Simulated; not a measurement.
## Molecular dynamics, with input and output: AlH$_{4}$F (part 1 of 3)

- system: AlH$_{4}$F
- method: RKS B3LYP-D4/6-31G*

It belongs to a series of runs on one base structure; here: dynamics from the highest image of the converged band. Figures and captions count atoms from 1; the log counts them from 0 in places.

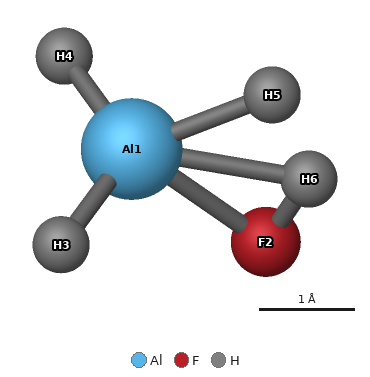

**Figure 1.** The input geometry (ball-and-stick view, seen at a tilt; atoms are numbered from 1 in the order of the input). Sticks mark near contacts.

### Input
```yaml
crystal:
  periodic: [false, false, false]
  atoms:
    - { symbol: Al, position_ang: [0.014122, -0.287993, -0.096931] }
    - { symbol: F, position_ang: [0.020062, -0.161106, 1.861926] }
    - { symbol: H, position_ang: [1.402455, 0.241454, -0.637712] }
    - { symbol: H, position_ang: [-1.404959, 0.166803, -0.625677] }
    - { symbol: H, position_ang: [0.058853, -1.871909, 0.498869] }
    - { symbol: H, position_ang: [0.045365, -1.17075, 1.600726] }
basis:
  gaussian: { orbitals: "6-31G*" }
hamiltonian:
  xc: b3lyp
  dispersion: d4
md:
  timestep: 0.5
  n_steps: 200
  ensemble: nve
  temperature: 300.0
  initial_velocities: maxwell_boltzmann
  seed: 7911
```

Launch command:
```bash
dft run input.yaml --threads 1 --pin off --max-ram 2048MiB --backend cpu --events-out ev --progress --plain --runs-dir out
```

### Log
```
Engine: dft, aarch64-unknown-linux-gnu
Functional definition: B3LYP
  parameter a0 = 0.2
  parameter ax = 0.72
  parameter ac = 0.81
  exchange = (1 - a0 - ax)*slater_x + ax*b88_x + a0*exact_x
  correlation = (1 - ac)*vwn_rpa_c + ac*lyp_c
442 factors; integrals over basis functions are off by at most 5.9e-4 eV
mean field evaluation 1: about -9377.4078 eV, gradient 2.4e1 eV
mean field evaluation 2: about -9376.7962 eV, gradient 3.4e1 eV
mean field evaluation 4: about -9378.4227 eV, gradient 3.0e-1 eV
mean field evaluation 8: about -9378.4230 eV, gradient 3.7e-3 eV
mean field -9378.42296842 eV, -344.6506871660 hartree, gradient 1.8e-5 eV, S^2 0.000000; 0 other end points of the search recorded, 0 dependent functions left out
the calculation of the forces begins
reference -9378.42320146 eV, -344.6506957301 hartree; 13, 13 occupied and 29, 29 virtual orbitals, 442 factors
md step     0: t =     0.00 fs  T =   300.0 K  F+E_penalty+E_count = -9378.51486281 eV  E_kin = 0.155112 eV  conserved = -9378.35975081 eV  (20 SCF iters)
these checks for a lower state are left out or cut short: starts, cluster_reference, orbital_swaps, neighbouring_geometries, increment
442 factors; integrals over basis functions are off by at most 5.9e-4 eV
mean field evaluation 16: about -9378.4222 eV, gradient 2.0e-2 eV
mean field -9378.42221503 eV, -344.6506594795 hartree, gradient 2.2e-5 eV, S^2 0.000000; 0 other end points of the search recorded, 0 dependent functions left out
the calculation of the forces begins
reference -9378.42244825 eV, -344.6506680502 hartree; 13, 13 occupied and 29, 29 virtual orbitals, 442 factors
md step     1: t =     0.50 fs  T =   298.4 K  F+E_penalty+E_count = -9378.51404763 eV  E_kin = 0.154293 eV  conserved = -9378.35975431 eV  (20 SCF iters)
[... from here on the SCF iterations and repeated set-up lines of each step are left out, up to the last step ...]
md step     2: t =     1.00 fs  T =   292.6 K  F+E_penalty+E_count = -9378.51100828 eV  E_kin = 0.151267 eV  conserved = -9378.35974158 eV  (21 SCF iters)
md step     3: t =     1.50 fs  T =   282.9 K  F+E_penalty+E_count = -9378.50599222 eV  E_kin = 0.146281 eV  conserved = -9378.35971168 eV  (20 SCF iters)
md step     4: t =     2.00 fs  T =   270.5 K  F+E_penalty+E_count = -9378.49951283 eV  E_kin = 0.139846 eV  conserved = -9378.35966667 eV  (21 SCF iters)
md step     5: t =     2.50 fs  T =   256.6 K  F+E_penalty+E_count = -9378.49230933 eV  E_kin = 0.132696 eV  conserved = -9378.35961299 eV  (21 SCF iters)
md step     6: t =     3.00 fs  T =   243.1 K  F+E_penalty+E_count = -9378.48524100 eV  E_kin = 0.125680 eV  conserved = -9378.35956124 eV  (21 SCF iters)
md step     7: t =     3.50 fs  T =   231.3 K  F+E_penalty+E_count = -9378.47912128 eV  E_kin = 0.119598 eV  conserved = -9378.35952360 eV  (21 SCF iters)
md step     8: t =     4.00 fs  T =   222.5 K  F+E_penalty+E_count = -9378.47453397 eV  E_kin = 0.115025 eV  conserved = -9378.35950900 eV  (21 SCF iters)
md step     9: t =     4.50 fs  T =   217.0 K  F+E_penalty+E_count = -9378.47170249 eV  E_kin = 0.112184 eV  conserved = -9378.35951875 eV  (22 SCF iters)
md step    10: t =     5.00 fs  T =   214.6 K  F+E_penalty+E_count = -9378.47047619 eV  E_kin = 0.110931 eV  conserved = -9378.35954524 eV  (22 SCF iters)
md step    11: t =     5.50 fs  T =   214.4 K  F+E_penalty+E_count = -9378.47044923 eV  E_kin = 0.110874 eV  conserved = -9378.35957530 eV  (22 SCF iters)
md step    12: t =     6.00 fs  T =   215.8 K  F+E_penalty+E_count = -9378.47116275 eV  E_kin = 0.111567 eV  conserved = -9378.35959614 eV  (21 SCF iters)
md step    13: t =     6.50 fs  T =   218.0 K  F+E_penalty+E_count = -9378.47230170 eV  E_kin = 0.112701 eV  conserved = -9378.35960058 eV  (21 SCF iters)
md step    14: t =     7.00 fs  T =   220.9 K  F+E_penalty+E_count = -9378.47380547 eV  E_kin = 0.114216 eV  conserved = -9378.35958951 eV  (21 SCF iters)
md step    15: t =     7.50 fs  T =   224.9 K  F+E_penalty+E_count = -9378.47585478 eV  E_kin = 0.116284 eV  conserved = -9378.35957089 eV  (22 SCF iters)
md step    16: t =     8.00 fs  T =   230.5 K  F+E_penalty+E_count = -9378.47874832 eV  E_kin = 0.119192 eV  conserved = -9378.35955667 eV  (21 SCF iters)
md step    17: t =     8.50 fs  T =   238.2 K  F+E_penalty+E_count = -9378.48271696 eV  E_kin = 0.123158 eV  conserved = -9378.35955886 eV  (22 SCF iters)
md step    18: t =     9.00 fs  T =   247.9 K  F+E_penalty+E_count = -9378.48773725 eV  E_kin = 0.128152 eV  conserved = -9378.35958573 eV  (21 SCF iters)
md step    19: t =     9.50 fs  T =   258.7 K  F+E_penalty+E_count = -9378.49340611 eV  E_kin = 0.133768 eV  conserved = -9378.35963838 eV  (21 SCF iters)
md step    20: t =    10.00 fs  T =   269.3 K  F+E_penalty+E_count = -9378.49893116 eV  E_kin = 0.139223 eV  conserved = -9378.35970806 eV  (22 SCF iters)
md step    21: t =    10.50 fs  T =   277.5 K  F+E_penalty+E_count = -9378.50327578 eV  E_kin = 0.143500 eV  conserved = -9378.35977575 eV  (21 SCF iters)
md step    22: t =    11.00 fs  T =   281.7 K  F+E_penalty+E_count = -9378.50546132 eV  E_kin = 0.145645 eV  conserved = -9378.35981585 eV  (21 SCF iters)
md step    23: t =    11.50 fs  T =   280.7 K  F+E_penalty+E_count = -9378.50496194 eV  E_kin = 0.145157 eV  conserved = -9378.35980523 eV  (22 SCF iters)
md step    24: t =    12.00 fs  T =   275.2 K  F+E_penalty+E_count = -9378.50204297 eV  E_kin = 0.142305 eV  conserved = -9378.35973761 eV  (21 SCF iters)
md step    25: t =    12.50 fs  T =   267.3 K  F+E_penalty+E_count = -9378.49783637 eV  E_kin = 0.138203 eV  conserved = -9378.35963302 eV  (21 SCF iters)
md step    26: t =    13.00 fs  T =   260.1 K  F+E_penalty+E_count = -9378.49401513 eV  E_kin = 0.134481 eV  conserved = -9378.35953374 eV  (21 SCF iters)
md step    27: t =    13.50 fs  T =   256.6 K  F+E_penalty+E_count = -9378.49214195 eV  E_kin = 0.132659 eV  conserved = -9378.35948306 eV  (20 SCF iters)
md step    28: t =    14.00 fs  T =   258.2 K  F+E_penalty+E_count = -9378.49301894 eV  E_kin = 0.133521 eV  conserved = -9378.35949842 eV  (21 SCF iters)
md step    29: t =    14.50 fs  T =   264.7 K  F+E_penalty+E_count = -9378.49642873 eV  E_kin = 0.136867 eV  conserved = -9378.35956140 eV  (21 SCF iters)
md step    30: t =    15.00 fs  T =   274.2 K  F+E_penalty+E_count = -9378.50141313 eV  E_kin = 0.141781 eV  conserved = -9378.35963262 eV  (20 SCF iters)
md step    31: t =    15.50 fs  T =   284.7 K  F+E_penalty+E_count = -9378.50687192 eV  E_kin = 0.147194 eV  conserved = -9378.35967798 eV  (20 SCF iters)
md step    32: t =    16.00 fs  T =   294.8 K  F+E_penalty+E_count = -9378.51209034 eV  E_kin = 0.152404 eV  conserved = -9378.35968619 eV  (20 SCF iters)
md step    33: t =    16.50 fs  T =   304.1 K  F+E_penalty+E_count = -9378.51692581 eV  E_kin = 0.157257 eV  conserved = -9378.35966856 eV  (21 SCF iters)
md step    34: t =    17.00 fs  T =   313.3 K  F+E_penalty+E_count = -9378.52164181 eV  E_kin = 0.161994 eV  conserved = -9378.35964801 eV  (20 SCF iters, 3 dispersion substeps)
md step    35: t =    17.50 fs  T =   322.8 K  F+E_penalty+E_count = -9378.52655282 eV  E_kin = 0.166907 eV  conserved = -9378.35964627 eV  (20 SCF iters, 3 dispersion substeps)
md step    36: t =    18.00 fs  T =   332.7 K  F+E_penalty+E_count = -9378.53167794 eV  E_kin = 0.172002 eV  conserved = -9378.35967583 eV  (20 SCF iters, 3 dispersion substeps)
md step    37: t =    18.50 fs  T =   342.0 K  F+E_penalty+E_count = -9378.53654125 eV  E_kin = 0.176806 eV  conserved = -9378.35973559 eV  (20 SCF iters, 3 dispersion substeps)
md step    38: t =    19.00 fs  T =   348.9 K  F+E_penalty+E_count = -9378.54018878 eV  E_kin = 0.180378 eV  conserved = -9378.35981058 eV  (20 SCF iters, 3 dispersion substeps)
md step    39: t =    19.50 fs  T =   351.1 K  F+E_penalty+E_count = -9378.54143135 eV  E_kin = 0.181557 eV  conserved = -9378.35987437 eV  (20 SCF iters, 3 dispersion substeps)
md step    40: t =    20.00 fs  T =   346.9 K  F+E_penalty+E_count = -9378.53926835 eV  E_kin = 0.179372 eV  conserved = -9378.35989632 eV  (20 SCF iters, 3 dispersion substeps)
md step    41: t =    20.50 fs  T =   335.6 K  F+E_penalty+E_count = -9378.53336745 eV  E_kin = 0.173513 eV  conserved = -9378.35985474 eV  (20 SCF iters, 3 dispersion substeps)
md step    42: t =    21.00 fs  T =   318.4 K  F+E_penalty+E_count = -9378.52438955 eV  E_kin = 0.164637 eV  conserved = -9378.35975283 eV  (20 SCF iters, 3 dispersion substeps)
md step    43: t =    21.50 fs  T =   298.4 K  F+E_penalty+E_count = -9378.51392362 eV  E_kin = 0.154298 eV  conserved = -9378.35962546 eV  (21 SCF iters, 3 dispersion substeps)
md step    44: t =    22.00 fs  T =   279.3 K  F+E_penalty+E_count = -9378.50393981 eV  E_kin = 0.144413 eV  conserved = -9378.35952644 eV  (21 SCF iters, 3 dispersion substeps)
md step    45: t =    22.50 fs  T =   263.9 K  F+E_penalty+E_count = -9378.49596786 eV  E_kin = 0.136470 eV  conserved = -9378.35949749 eV  (20 SCF iters, 3 dispersion substeps)
md step    46: t =    23.00 fs  T =   253.2 K  F+E_penalty+E_count = -9378.49046789 eV  E_kin = 0.130927 eV  conserved = -9378.35954055 eV  (20 SCF iters, 3 dispersion substeps)
md step    47: t =    23.50 fs  T =   246.0 K  F+E_penalty+E_count = -9378.48680113 eV  E_kin = 0.127183 eV  conserved = -9378.35961840 eV  (21 SCF iters, 3 dispersion substeps)
md step    48: t =    24.00 fs  T =   240.1 K  F+E_penalty+E_count = -9378.48379885 eV  E_kin = 0.124120 eV  conserved = -9378.35967836 eV  (20 SCF iters, 3 dispersion substeps)
md step    49: t =    24.50 fs  T =   233.7 K  F+E_penalty+E_count = -9378.48053923 eV  E_kin = 0.120850 eV  conserved = -9378.35968967 eV  (20 SCF iters, 3 dispersion substeps)
md step    50: t =    25.00 fs  T =   226.6 K  F+E_penalty+E_count = -9378.47683749 eV  E_kin = 0.117184 eV  conserved = -9378.35965325 eV  (20 SCF iters, 3 dispersion substeps)
md step    51: t =    25.50 fs  T =   219.8 K  F+E_penalty+E_count = -9378.47324746 eV  E_kin = 0.113652 eV  conserved = -9378.35959533 eV  (20 SCF iters, 3 dispersion substeps)
md step    52: t =    26.00 fs  T =   214.9 K  F+E_penalty+E_count = -9378.47066652 eV  E_kin = 0.111116 eV  conserved = -9378.35955016 eV  (21 SCF iters, 3 dispersion substeps)
md step    53: t =    26.50 fs  T =   213.2 K  F+E_penalty+E_count = -9378.46980034 eV  E_kin = 0.110255 eV  conserved = -9378.35954527 eV  (20 SCF iters, 3 dispersion substeps)
md step    54: t =    27.00 fs  T =   214.9 K  F+E_penalty+E_count = -9378.47072746 eV  E_kin = 0.111135 eV  conserved = -9378.35959206 eV  (20 SCF iters, 3 dispersion substeps)
md step    55: t =    27.50 fs  T =   218.6 K  F+E_penalty+E_count = -9378.47271830 eV  E_kin = 0.113036 eV  conserved = -9378.35968224 eV  (20 SCF iters, 3 dispersion substeps)
md step    56: t =    28.00 fs  T =   221.6 K  F+E_penalty+E_count = -9378.47437175 eV  E_kin = 0.114584 eV  conserved = -9378.35978819 eV  (20 SCF iters, 3 dispersion substeps)
md step    57: t =    28.50 fs  T =   220.8 K  F+E_penalty+E_count = -9378.47405495 eV  E_kin = 0.114185 eV  conserved = -9378.35987005 eV  (20 SCF iters, 3 dispersion substeps)
md step    58: t =    29.00 fs  T =   214.0 K  F+E_penalty+E_count = -9378.47053173 eV  E_kin = 0.110642 eV  conserved = -9378.35988927 eV  (20 SCF iters, 3 dispersion substeps)
md step    59: t =    29.50 fs  T =   200.6 K  F+E_penalty+E_count = -9378.46355378 eV  E_kin = 0.103725 eV  conserved = -9378.35982856 eV  (20 SCF iters, 3 dispersion substeps)
md step    60: t =    30.00 fs  T =   182.6 K  F+E_penalty+E_count = -9378.45410829 eV  E_kin = 0.094401 eV  conserved = -9378.35970774 eV  (20 SCF iters, 3 dispersion substeps)
md step    61: t =    30.50 fs  T =   163.5 K  F+E_penalty+E_count = -9378.44409524 eV  E_kin = 0.084515 eV  conserved = -9378.35958004 eV  (20 SCF iters, 3 dispersion substeps)
md step    62: t =    31.00 fs  T =   147.0 K  F+E_penalty+E_count = -9378.43550929 eV  E_kin = 0.076007 eV  conserved = -9378.35950279 eV  (20 SCF iters, 3 dispersion substeps)
md step    63: t =    31.50 fs  T =   135.5 K  F+E_penalty+E_count = -9378.42957190 eV  E_kin = 0.070072 eV  conserved = -9378.35949974 eV  (20 SCF iters, 3 dispersion substeps)
md step    64: t =    32.00 fs  T =   129.2 K  F+E_penalty+E_count = -9378.42636423 eV  E_kin = 0.066815 eV  conserved = -9378.35954961 eV  (20 SCF iters, 3 dispersion substeps)
md step    65: t =    32.50 fs  T =   126.8 K  F+E_penalty+E_count = -9378.42515421 eV  E_kin = 0.065550 eV  conserved = -9378.35960421 eV  (20 SCF iters, 3 dispersion substeps)
md step    66: t =    33.00 fs  T =   126.7 K  F+E_penalty+E_count = -9378.42511548 eV  E_kin = 0.065489 eV  conserved = -9378.35962636 eV  (20 SCF iters, 3 dispersion substeps)
md step    67: t =    33.50 fs  T =   128.2 K  F+E_penalty+E_count = -9378.42590044 eV  E_kin = 0.066291 eV  conserved = -9378.35960993 eV  (20 SCF iters, 3 dispersion substeps)
md step    68: t =    34.00 fs  T =   131.9 K  F+E_penalty+E_count = -9378.42775058 eV  E_kin = 0.068175 eV  conserved = -9378.35957577 eV  (20 SCF iters, 3 dispersion substeps)
md step    69: t =    34.50 fs  T =   138.5 K  F+E_penalty+E_count = -9378.43118601 eV  E_kin = 0.071632 eV  conserved = -9378.35955447 eV  (20 SCF iters, 3 dispersion substeps)
md step    70: t =    35.00 fs  T =   148.8 K  F+E_penalty+E_count = -9378.43652934 eV  E_kin = 0.076959 eV  conserved = -9378.35957003 eV  (19 SCF iters, 3 dispersion substeps)
md step    71: t =    35.50 fs  T =   162.3 K  F+E_penalty+E_count = -9378.44352106 eV  E_kin = 0.083890 eV  conserved = -9378.35963085 eV  (19 SCF iters, 3 dispersion substeps)
md step    72: t =    36.00 fs  T =   176.9 K  F+E_penalty+E_count = -9378.45118012 eV  E_kin = 0.091453 eV  conserved = -9378.35972714 eV  (19 SCF iters, 3 dispersion substeps)
md step    73: t =    36.50 fs  T =   189.8 K  F+E_penalty+E_count = -9378.45796067 eV  E_kin = 0.098128 eV  conserved = -9378.35983240 eV  (20 SCF iters, 3 dispersion substeps)
md step    74: t =    37.00 fs  T =   197.8 K  F+E_penalty+E_count = -9378.46217920 eV  E_kin = 0.102270 eV  conserved = -9378.35990935 eV  (20 SCF iters, 3 dispersion substeps)
md step    75: t =    37.50 fs  T =   198.6 K  F+E_penalty+E_count = -9378.46260807 eV  E_kin = 0.102686 eV  conserved = -9378.35992228 eV  (20 SCF iters, 3 dispersion substeps)
md step    76: t =    38.00 fs  T =   191.8 K  F+E_penalty+E_count = -9378.45903080 eV  E_kin = 0.099175 eV  conserved = -9378.35985547 eV  (20 SCF iters, 3 dispersion substeps)
md step    77: t =    38.50 fs  T =   179.4 K  F+E_penalty+E_count = -9378.45247231 eV  E_kin = 0.092743 eV  conserved = -9378.35972909 eV  (20 SCF iters, 3 dispersion substeps)
md step    78: t =    39.00 fs  T =   164.9 K  F+E_penalty+E_count = -9378.44487150 eV  E_kin = 0.085274 eV  conserved = -9378.35959754 eV  (19 SCF iters, 3 dispersion substeps)
md step    79: t =    39.50 fs  T =   152.2 K  F+E_penalty+E_count = -9378.43824113 eV  E_kin = 0.078719 eV  conserved = -9378.35952199 eV  (19 SCF iters, 3 dispersion substeps)
md step    80: t =    40.00 fs  T =   143.5 K  F+E_penalty+E_count = -9378.43374363 eV  E_kin = 0.074213 eV  conserved = -9378.35953021 eV  (20 SCF iters, 3 dispersion substeps)
md step    81: t =    40.50 fs  T =   138.6 K  F+E_penalty+E_count = -9378.43126898 eV  E_kin = 0.071670 eV  conserved = -9378.35959863 eV  (18 SCF iters, 3 dispersion substeps)
md step    82: t =    41.00 fs  T =   135.6 K  F+E_penalty+E_count = -9378.42978252 eV  E_kin = 0.070111 eV  conserved = -9378.35967176 eV  (20 SCF iters, 3 dispersion substeps)
md step    83: t =    41.50 fs  T =   132.4 K  F+E_penalty+E_count = -9378.42815853 eV  E_kin = 0.068457 eV  conserved = -9378.35970169 eV  (20 SCF iters, 3 dispersion substeps)
md step    84: t =    42.00 fs  T =   128.1 K  F+E_penalty+E_count = -9378.42591615 eV  E_kin = 0.066241 eV  conserved = -9378.35967480 eV  (20 SCF iters, 3 dispersion substeps)
md step    85: t =    42.50 fs  T =   123.5 K  F+E_penalty+E_count = -9378.42344601 eV  E_kin = 0.063834 eV  conserved = -9378.35961172 eV  (20 SCF iters, 3 dispersion substeps)
md step    86: t =    43.00 fs  T =   120.2 K  F+E_penalty+E_count = -9378.42170713 eV  E_kin = 0.062157 eV  conserved = -9378.35955000 eV  (18 SCF iters, 3 dispersion substeps)
md step    87: t =    43.50 fs  T =   120.2 K  F+E_penalty+E_count = -9378.42164915 eV  E_kin = 0.062125 eV  conserved = -9378.35952454 eV  (18 SCF iters, 3 dispersion substeps)
```

Run time: the B3LYP-D4/6-31G* dynamics run behind this (6 atoms in its input) took 2.5 min of wall time on one thread of Arm Neoverse V2, with a peak memory of 0.085 GiB. The host was shared, and the program was a development build.
